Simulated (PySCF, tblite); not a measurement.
# C₈H₇BrO₂: Lewis adducts

What do calculations give for the Lewis adducts of C₈H₇BrO₂ (`COC(=O)c1cccc(Br)c1`)?

Programs: tblite 0.8.0 and PySCF 2.14.0, with routines of our own; each step states its level. All values are computed. Atoms count from 0.

## 1. The system as given

18 atoms, charge 0, multiplicity 1; geometry from: start built from the parent or by distance geometry.

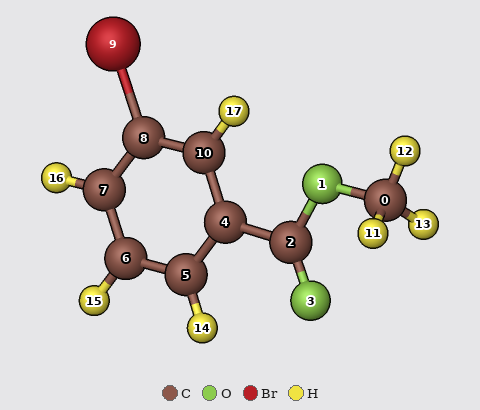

The starting geometry (carbon brown, oxygen green, bromine red, hydrogen yellow).

## 2. Geometry optimisation with GFN2-xTB

The job: settings as JSON, then the geometry in Å.

```
{"job": {"kind": "relax", "xc": "GFN2-xTB", "basis": "xTB"}, "charge": 0, "multiplicity": 1}
C      3.406500     0.514200    -0.328400
O      1.956500     0.650300    -0.316000
C      1.343400    -0.498200     0.092300
O      1.856600    -1.531800     0.371000
C     -0.151100    -0.288000     0.106600
C     -0.974900    -1.364100     0.460200
C     -2.352600    -1.217000     0.480800
C     -2.923800     0.003800     0.146500
C     -2.116200     1.060500    -0.231400
Br    -2.929300     2.714000    -0.699100
C     -0.743300     0.933900    -0.263000
H      3.768100     0.282600     0.674500
H      3.794000     1.483100    -0.624500
H      3.702000    -0.246500    -1.053300
H     -0.525900    -2.300500     0.744800
H     -2.985400    -2.061300     0.803600
H     -4.016300     0.103400     0.164200
H     -0.125800     1.774000    -0.552000
```

Command:

```bash
$ OMP_NUM_THREADS=1 python redox_run.py task.json out
```

This one command runs all jobs of the session in turn.

Standard output:

```text
step      E/eV     max force
  0    -895.49092    2.510
  1    -895.55373    2.183
  2    -895.59532    0.267
  3    -895.60131    0.187
  4    -895.60494    0.140
  5    -895.60771    0.117
  6    -895.60907    0.078
  7    -895.60978    0.053
  8    -895.61015    0.042
  9    -895.61043    0.035
 10    -895.61063    0.032
 11    -895.61077    0.024
 12    -895.61087    0.025
 13    -895.61095    0.025
 14    -895.61101    0.020
 15    -895.61106    0.018
 16    -895.61109    0.013
 17    -895.61111    0.006
```

Relaxation path:

```
step  energy from step 0 (eV)  largest force (eV/Å)
   0                   0.0000                2.5098
   1                  -0.0628                2.1831
   2                  -0.1044                0.2666
   3                  -0.1104                0.1867
   4                  -0.1140                0.1398
   5                  -0.1168                0.1173
   6                  -0.1182                0.0785
   7                  -0.1189                0.0526
   8                  -0.1192                0.0422
   9                  -0.1195                0.0350
  10                  -0.1197                0.0317
  11                  -0.1199                0.0244
  12                  -0.1200                0.0249
  13                  -0.1200                0.0245
  14                  -0.1201                0.0204
  15                  -0.1201                0.0175
  16                  -0.1202                0.0128
  17                  -0.1202                0.0064
```

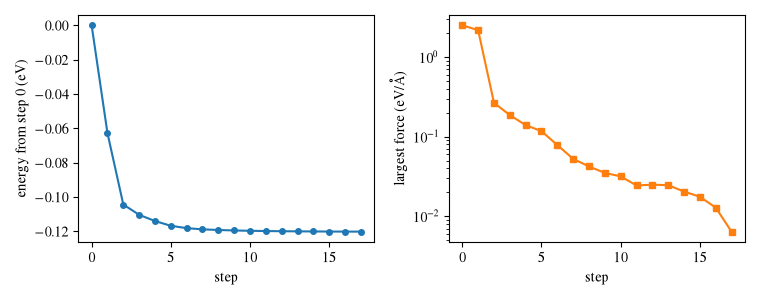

Energy and largest force along the relaxation.

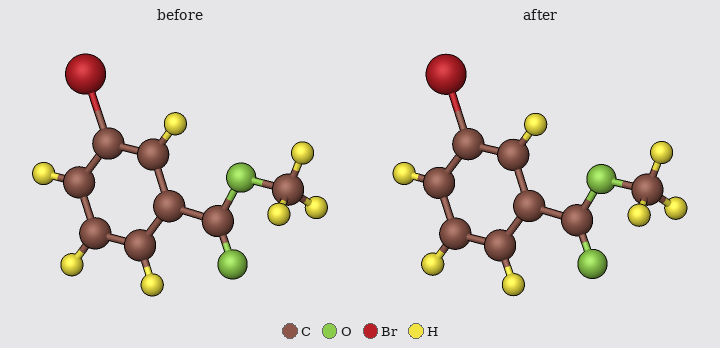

The geometry before (left) and after (right).

Distances of close pairs at the start and the end, largest changes first:

| bond | before (Å) | after (Å) | change (Å) |
| --- | --- | --- | --- |
| C0–O1 | 1.456 | 1.420 | -0.036 |
| O1–C2 | 1.364 | 1.339 | -0.026 |
| C6–H15 | 1.103 | 1.079 | -0.024 |
| C2–C4 | 1.509 | 1.487 | -0.022 |
| C2–O3 | 1.187 | 1.206 | +0.019 |
| C7–H16 | 1.097 | 1.079 | -0.018 |
| C4–C10 | 1.407 | 1.391 | -0.016 |
| C4–C5 | 1.401 | 1.393 | -0.008 |

The end geometry stands in the next job.

## 3. Vibrational analysis with GFN2-xTB

The job: settings as JSON, then the geometry in Å.

```
{"job": {"kind": "ir", "xc": "GFN2-xTB", "basis": "xTB"}, "charge": 0, "multiplicity": 1}
C      3.386619     0.517668    -0.324997
O      1.970712     0.622500    -0.296297
C      1.310298    -0.479984     0.077996
O      1.856071    -1.513773     0.373250
C     -0.163782    -0.284850     0.090791
C     -0.969146    -1.356721     0.467786
C     -2.344415    -1.215857     0.494314
C     -2.928173    -0.008941     0.146292
C     -2.116367     1.051162    -0.225554
Br    -2.916106     2.712396    -0.702003
C     -0.739789     0.932355    -0.258813
H      3.767149     0.257696     0.664882
H      3.756813     1.491838    -0.633289
H      3.696398    -0.253625    -1.033170
H     -0.494890    -2.288276     0.735519
H     -2.970232    -2.045166     0.786716
H     -4.000680     0.110530     0.163424
H     -0.117999     1.763685    -0.550158
```

Standard output:

```text
mode    cm-1     km/mol
  1      32.0      4.32
  2      59.7      0.53
  3      95.1      1.35
  4      99.0      0.01
  5     163.6      2.01
  6     207.4      4.17
  7     224.1      5.54
  8     282.5      3.85
  9     303.7     11.55
 10     347.5      0.40
 11     389.7      0.24
 12     463.1      2.49
 13     475.7      2.27
 14     622.3      1.00
 15     636.3      1.10
 16     689.0     15.04
 17     717.2     64.36
 18     803.0      7.88
 19     836.7      1.13
 20     884.6      0.38
 21     907.6      0.02
 22     930.4      0.01
 23     967.6     28.46
 24    1015.4      4.46
 25    1096.1      5.24
 26    1115.4     73.39
 27    1122.8      1.71
 28    1132.8     42.11
 29    1159.6     43.95
 30    1177.4     17.12
 31    1223.0    327.53
 32    1250.5     21.82
 33    1323.7      0.46
 34    1388.7      9.13
 35    1412.9     20.91
 36    1440.4      8.05
 37    1440.9     15.21
 38    1461.8      4.36
 39    1567.3     37.70
 40    1580.8      0.98
 41    1746.3    395.44
 42    2977.9     13.14
 43    2989.7     16.34
 44    3047.1      7.23
 45    3091.7     13.43
 46    3102.1      8.52
 47    3107.8      7.14
 48    3115.6      6.14
ZPE 336.303  H(298)-E 367.233  G(298)-E 237.888 kJ/mol  S 433.83 J/(mol K)
```

The strongest bands and the atoms that carry them (share of the mass-weighted mode):

| cm⁻¹ | km/mol | atoms |
| --- | --- | --- |
| 717 | 64.4 | C2 51 %, C4 16 % |
| 968 | 28.5 | C10 22 %, C5 18 %, C7 13 % |
| 1115 | 73.4 | H14 27 %, H16 20 %, O1 11 % |
| 1133 | 42.1 | O1 18 %, H14 15 %, C0 12 % |
| 1160 | 44.0 | O1 25 %, H12 24 %, C0 13 % |
| 1223 | 327.5 | C2 33 %, C4 21 %, H17 19 % |
| 1567 | 37.7 | C4 28 %, C7 24 %, C6 18 %, C10 15 % |
| 1746 | 395.4 | C2 63 %, O3 36 % |

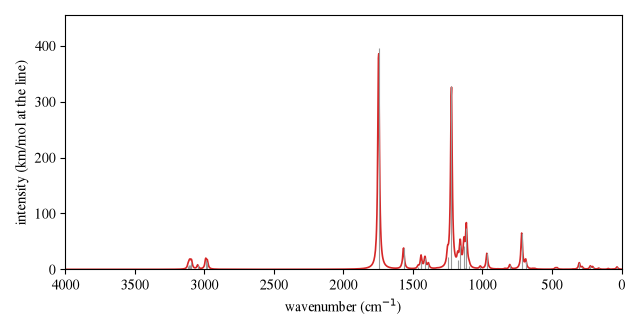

The infrared spectrum from these modes, unscaled. Lines are broadened to a width of 14 cm⁻¹ (Lorentzian).

## 4. Optimising the geometry at PBE0-D3(BJ)/ma-def2-SVP

Settings changed since step 3:

```diff
@@ -1,2 +1,2 @@
-{"job": {"kind": "ir", "xc": "GFN2-xTB", "basis": "xTB"}, "charge": 0, "multiplicity": 1}
+{"job": {"xc": "PBE0", "basis": "ma-def2-SVP", "d3": "d3bj", "grid": 1, "kind": "geom"}, "charge": 0, "multiplicity": 1}
 C      3.386619     0.517668    -0.324997
```

Standard output:

```text
step   0  E = -3032.25076554  max force = 0.011409
step   1  E = -3032.25158040  max force = 0.001443
step   2  E = -3032.25153175  max force = 0.003953
step   3  E = -3032.25178802  max force = 0.000526
step   4  E = -3032.25178275  max force = 0.000355
step   5  E = -3032.25179184  max force = 0.000112
optimisation converged
```

It took 4.1 min on 1 thread of Arm Neoverse V1, shared host; peak memory 1.4 GiB.

Relaxation path: (the energy doesn't fall at every step)

```
step  energy from step 0 (eV)  largest force component (eV/Å)
   0                   0.0000                          0.5867
   1                  -0.0222                          0.0742
   2                  -0.0208                          0.2033
   3                  -0.0278                          0.0270
   4                  -0.0277                          0.0183
   5                  -0.0279                          0.0058
```

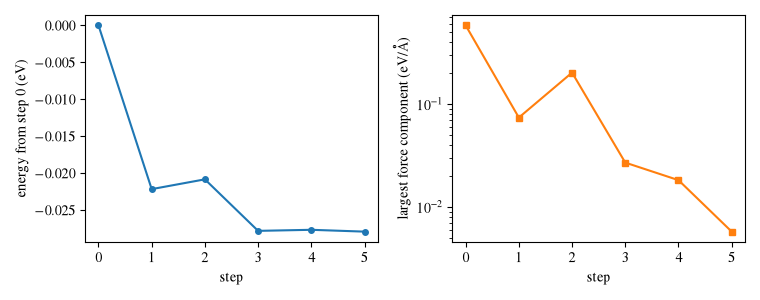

Energy and largest force along the relaxation.

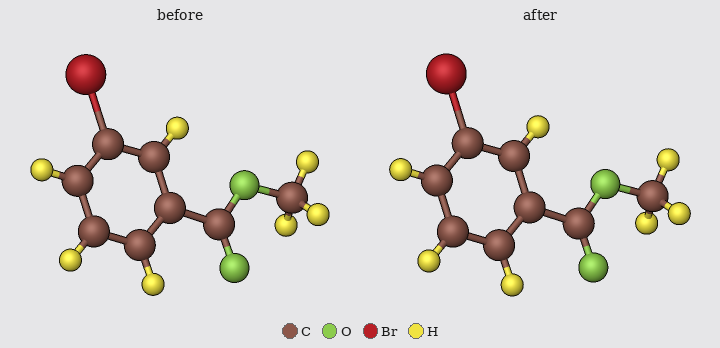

The geometry before (left) and after (right).

Distances of close pairs at the start and the end, largest changes first:

```
   bond  before (Å)  after (Å)  change (Å)
 C8–Br9       1.904      1.890      -0.014
 C6–H15       1.079      1.092      +0.013
 C5–H14       1.079      1.091      +0.012
 C7–H16       1.079      1.091      +0.012
C10–H17       1.078      1.090      +0.011
  C6–C7       1.385      1.395      +0.010
 C8–C10       1.382      1.391      +0.009
  C7–C8       1.386      1.395      +0.009
```

The next job starts from the end point, and lists it.

| at the end point | value |
| --- | --- |
| rotational constants (GHz, main isotopes) | 1.512, 0.393, 0.312 |
| dipole moment (D) | 0.39 |

## 5. Single point (C8H7BrO2): wB97X-D3(BJ)/ma-def2-SVP

Geometry: PBE0-D3(BJ)/ma-def2-SVP.

The job: settings as JSON, then the geometry in Å.

```
{"job": {"kind": "sp", "xc": "wB97X", "basis": "ma-def2-SVP", "d3": "d3bj", "grid": 2}, "charge": 0, "multiplicity": 1}
C      3.388956     0.545281    -0.291708
O      1.974730     0.640673    -0.248647
C      1.316319    -0.480560     0.057212
O      1.868255    -1.528234     0.289759
C     -0.160672    -0.290074     0.078343
C     -0.960687    -1.382434     0.426184
C     -2.344499    -1.244034     0.458038
C     -2.939732    -0.022786     0.142639
C     -2.130616     1.059401    -0.203991
Br    -2.929716     2.717792    -0.631246
C     -0.744842     0.940555    -0.238780
H      3.788860     0.270959     0.695355
H      3.752724     1.535312    -0.588051
H      3.704910    -0.213716    -1.021920
H     -0.476754    -2.329891     0.669537
H     -2.974321    -2.093188     0.731670
H     -4.024747     0.091334     0.165209
H     -0.116599     1.788588    -0.509850
```

Standard output:

```text
coarse grid: 76440 points
cycle   1  E = -3032.9481006686  dE =  1.409e+00  |g| = 9.315e-01  |ddm| = 1.295e+01
cycle   2  E = -3032.8898517617  dE =  5.825e-02  |g| = 1.171e+00  |ddm| = 5.444e+00
cycle   3  E = -3033.1385549969  dE = -2.487e-01  |g| = 1.348e-01  |ddm| = 2.878e+00
cycle   4  E = -3033.1413942910  dE = -2.839e-03  |g| = 7.493e-02  |ddm| = 4.791e-01
cycle   5  E = -3033.1425294453  dE = -1.135e-03  |g| = 1.243e-02  |ddm| = 2.434e-01
cycle   6  E = -3033.1425752886  dE = -4.584e-05  |g| = 3.761e-03  |ddm| = 9.753e-02
cycle   7  E = -3033.1425811709  dE = -5.882e-06  |g| = 1.410e-03  |ddm| = 3.462e-02
final grid: 162760 points
cycle   8  E = -3033.1425696117  dE = -5.868e-07  |g| = 1.278e-03  |ddm| = 1.476e-02
cycle   9  E = -3033.1425696556  dE = -4.386e-08  |g| = 1.349e-03  |ddm| = 6.580e-03
cycle  10  E = -3033.1425700922  dE = -4.366e-07  |g| = 1.471e-04  |ddm| = 3.423e-03
cycle  11  E = -3033.1425701022  dE = -1.000e-08  |g| = 1.199e-04  |ddm| = 9.186e-04
cycle  12  E = -3033.1425701072  dE = -5.033e-09  |g| = 2.740e-05  |ddm| = 8.913e-04
converged SCF energy = -3033.1425701072
```

Wall time 32 s (1 thread of Arm Neoverse V1, shared host); peak memory 1.5 GiB.

## 6. Geometry optimisation with GFN2-xTB

This step treats C₈H₈BrO₂−, `CO[C@H]([O-])c1cccc(Br)c1`.

The job: settings as JSON, then the geometry in Å.

```
{"job": {"kind": "relax", "xc": "GFN2-xTB", "basis": "xTB"}, "charge": -1, "multiplicity": 1}
C      3.405200     0.539200    -0.297000
O      1.964000     0.649300    -0.271700
C      1.333800    -0.488200     0.060400
O      1.865800    -1.513600     0.269200
C     -0.163900    -0.293900     0.089700
C     -0.971700    -1.384200     0.417400
C     -2.344100    -1.238200     0.447000
C     -2.928300    -0.013800     0.147700
C     -2.121600     1.052600    -0.205200
Br    -2.939100     2.715100    -0.625900
C     -0.751800     0.936600    -0.245700
H      3.780400     0.264200     0.695200
H      3.741600     1.537700    -0.571500
H      3.712300    -0.215600    -1.030800
H     -0.484200    -2.313000     0.670000
H     -2.980700    -2.091300     0.752700
H     -4.023500     0.097500     0.168200
H     -0.120100     1.777200    -0.513300
H      1.243300    -0.117100     1.106100
```

Standard output:

```text
step      E/eV     max force
  0    -912.38724    9.832
  1    -913.42808    5.551
  2    -913.90819    2.987
  3    -914.26650    1.736
  4    -914.35135    0.987
  5    -914.42719    0.625
  6    -914.45885    0.469
  7    -914.47455    0.411
  8    -914.49132    0.370
  9    -914.50418    0.361
 10    -914.51290    0.251
 11    -914.51943    0.221
 12    -914.52397    0.217
 13    -914.52773    0.214
 14    -914.53093    0.169
 15    -914.53315    0.099
 16    -914.53514    0.097
 17    -914.53691    0.116
 18    -914.53866    0.133
 19    -914.54071    0.118
 20    -914.54290    0.117
 21    -914.54487    0.119
 22    -914.54673    0.113
 23    -914.54877    0.126
 24    -914.55109    0.143
 25    -914.55337    0.114
 26    -914.55515    0.090
 27    -914.55649    0.085
 28    -914.55784    0.088
 29    -914.55959    0.118
 30    -914.56200    0.182
 31    -914.56514    0.205
 32    -914.56856    0.165
 33    -914.57153    0.157
 34    -914.57378    0.108
 35    -914.57547    0.080
 36    -914.57685    0.078
 37    -914.57806    0.103
 38    -914.57908    0.076
 39    -914.57993    0.079
 40    -914.58072    0.076
 41    -914.58154    0.071
 42    -914.58259    0.066
 43    -914.58332    0.060
 44    -914.58406    0.052
 45    -914.58470    0.056
 46    -914.58541    0.063
 47    -914.58622    0.063
 48    -914.58717    0.103
 49    -914.58828    0.125
 50    -914.58968    0.124
 51    -914.59122    0.140
 52    -914.59298    0.098
 53    -914.59439    0.095
 54    -914.59537    0.064
 55    -914.59620    0.066
 56    -914.59734    0.096
 57    -914.59841    0.094
 58    -914.59929    0.058
 59    -914.59977    0.052
 60    -914.60032    0.064
 61    -914.60098    0.097
 62    -914.60191    0.103
 63    -914.60291    0.070
 64    -914.60387    0.065
 65    -914.60434    0.074
 66    -914.60463    0.101
 67    -914.60529    0.051
 68    -914.60567    0.028
 69    -914.60606    0.031
 70    -914.60629    0.038
 71    -914.60649    0.026
 72    -914.60662    0.027
 73    -914.60674    0.025
 74    -914.60688    0.031
 75    -914.60705    0.033
 76    -914.60725    0.031
 77    -914.60746    0.045
 78    -914.60768    0.041
 79    -914.60789    0.036
 80    -914.60812    0.037
 81    -914.60839    0.038
 82    -914.60871    0.042
 83    -914.60903    0.037
 84    -914.60930    0.035
 85    -914.60951    0.033
 86    -914.60972    0.036
 87    -914.60997    0.042
 88    -914.61028    0.046
 89    -914.61070    0.045
 90    -914.61132    0.061
 91    -914.61226    0.078
 92    -914.61338    0.097
 93    -914.61430    0.103
 94    -914.61555    0.088
 95    -914.61651    0.089
 96    -914.61721    0.096
 97    -914.61818    0.096
 98    -914.61994    0.130
 99    -914.62154    0.099
100    -914.62377    0.120
101    -914.62567    0.111
102    -914.62721    0.100
103    -914.62871    0.103
104    -914.62960    0.102
105    -914.63033    0.055
106    -914.63109    0.054
107    -914.63166    0.054
108    -914.63214    0.055
109    -914.63257    0.058
110    -914.63306    0.068
111    -914.63364    0.089
112    -914.63435    0.077
113    -914.63507    0.102
114    -914.63582    0.065
115    -914.63655    0.085
116    -914.63748    0.060
117    -914.63822    0.081
118    -914.63933    0.082
119    -914.64058    0.078
120    -914.64165    0.105
121    -914.64197    0.121
122    -914.64363    0.108
123    -914.64436    0.072
124    -914.64520    0.062
125    -914.64654    0.083
126    -914.64745    0.124
127    -914.64865    0.127
128    -914.64978    0.068
129    -914.65121    0.080
130    -914.65248    0.123
131    -914.65331    0.109
132    -914.65451    0.150
133    -914.65563    0.096
134    -914.65642    0.057
135    -914.65703    0.078
136    -914.65774    0.072
137    -914.65828    0.086
138    -914.65931    0.093
139    -914.66030    0.094
140    -914.66188    0.079
141    -914.66327    0.130
142    -914.66400    0.125
143    -914.66603    0.064
144    -914.66669    0.212
145    -914.66858    0.143
146    -914.66999    0.087
147    -914.67190    0.099
148    -914.67350    0.077
149    -914.67514    0.081
150    -914.67581    0.061
151    -914.67594    0.105
152    -914.67674    0.069
153    -914.67720    0.045
154    -914.67773    0.044
155    -914.67822    0.059
156    -914.67861    0.060
157    -914.67902    0.050
158    -914.67930    0.032
159    -914.67948    0.039
160    -914.67968    0.030
161    -914.67991    0.031
162    -914.68014    0.057
163    -914.68033    0.060
164    -914.68050    0.072
165    -914.68070    0.047
166    -914.68093    0.034
167    -914.68124    0.039
168    -914.68150    0.041
169    -914.68176    0.031
170    -914.68196    0.030
171    -914.68210    0.028
172    -914.68220    0.028
173    -914.68231    0.028
174    -914.68241    0.026
175    -914.68249    0.023
176    -914.68255    0.019
177    -914.68261    0.018
178    -914.68269    0.020
179    -914.68281    0.029
180    -914.68302    0.041
181    -914.68333    0.046
182    -914.68371    0.052
183    -914.68407    0.060
184    -914.68445    0.065
185    -914.68499    0.074
186    -914.68597    0.106
187    -914.68760    0.129
188    -914.68931    0.170
189    -914.69064    0.215
190    -914.69217    0.076
191    -914.68987    0.312
192    -914.69327    0.055
193    -914.69367    0.057
194    -914.69441    0.085
195    -914.69471    0.069
196    -914.69505    0.037
197    -914.69524    0.031
198    -914.69544    0.030
199    -914.69554    0.027
200    -914.69563    0.027
201    -914.69572    0.024
202    -914.69580    0.025
203    -914.69589    0.021
204    -914.69595    0.025
205    -914.69600    0.022
206    -914.69604    0.021
207    -914.69612    0.022
208    -914.69619    0.020
209    -914.69630    0.019
210    -914.69642    0.024
211    -914.69653    0.024
212    -914.69664    0.021
213    -914.69675    0.026
214    -914.69688    0.030
215    -914.69704    0.026
216    -914.69718    0.026
217    -914.69727    0.020
218    -914.69734    0.020
219    -914.69742    0.014
220    -914.69749    0.014
221    -914.69754    0.015
222    -914.69757    0.014
223    -914.69759    0.009
```

Along the way: (not every step is listed)

| step | energy from step 0 (eV) | largest force (eV/Å) |
| --- | --- | --- |
| 0 | 0.0000 | 9.8319 |
| 1 | -1.0408 | 5.5509 |
| 2 | -1.5209 | 2.9867 |
| 3 | -1.8793 | 1.7359 |
| 4 | -1.9641 | 0.9870 |
| 5 | -2.0399 | 0.6247 |
| 6 | -2.0716 | 0.4693 |
| 7 | -2.0873 | 0.4110 |
| 8 | -2.1041 | 0.3698 |
| 29 | -2.1723 | 0.1181 |
| 50 | -2.2024 | 0.1242 |
| 71 | -2.2192 | 0.0258 |
| 92 | -2.2261 | 0.0971 |
| 113 | -2.2478 | 0.1022 |
| 134 | -2.2692 | 0.0569 |
| 155 | -2.2910 | 0.0590 |
| 176 | -2.2953 | 0.0191 |
| 197 | -2.3080 | 0.0308 |
| 218 | -2.3101 | 0.0204 |
| 219 | -2.3102 | 0.0145 |
| 220 | -2.3102 | 0.0143 |
| 221 | -2.3103 | 0.0154 |
| 222 | -2.3103 | 0.0138 |
| 223 | -2.3103 | 0.0085 |

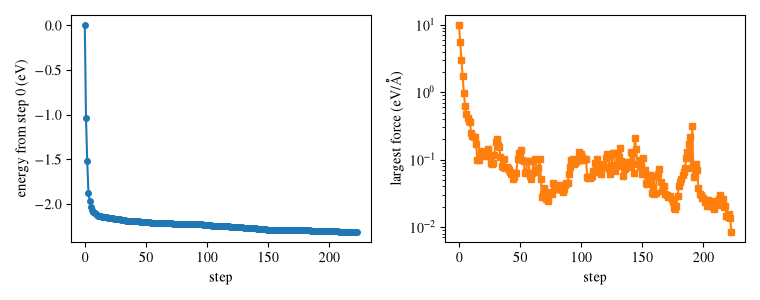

Energy and force, step by step.

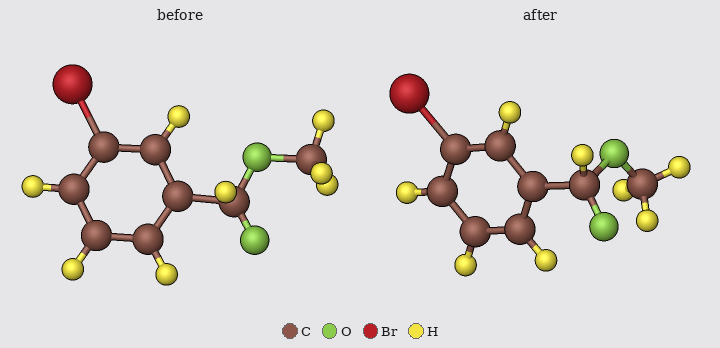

Before and after, at one scale.

Close pairs (by a distance rule), those that changed most:

| bond | before (Å) | after (Å) | change (Å) |
| --- | --- | --- | --- |
| O1–C2 | 1.342 | 1.573 | +0.231 |
| C2–O3 | 1.174 | 1.262 | +0.089 |
| C0–O1 | 1.446 | 1.382 | -0.064 |
| C2–C4 | 1.511 | 1.544 | +0.034 |
| C8–Br9 | 1.900 | 1.928 | +0.028 |
| C6–H15 | 1.107 | 1.083 | -0.024 |
| C7–H16 | 1.101 | 1.081 | -0.020 |
| C4–C10 | 1.404 | 1.388 | -0.016 |

The final coordinates are the input of the step that follows.

(Part 1 of 3 ends here.)
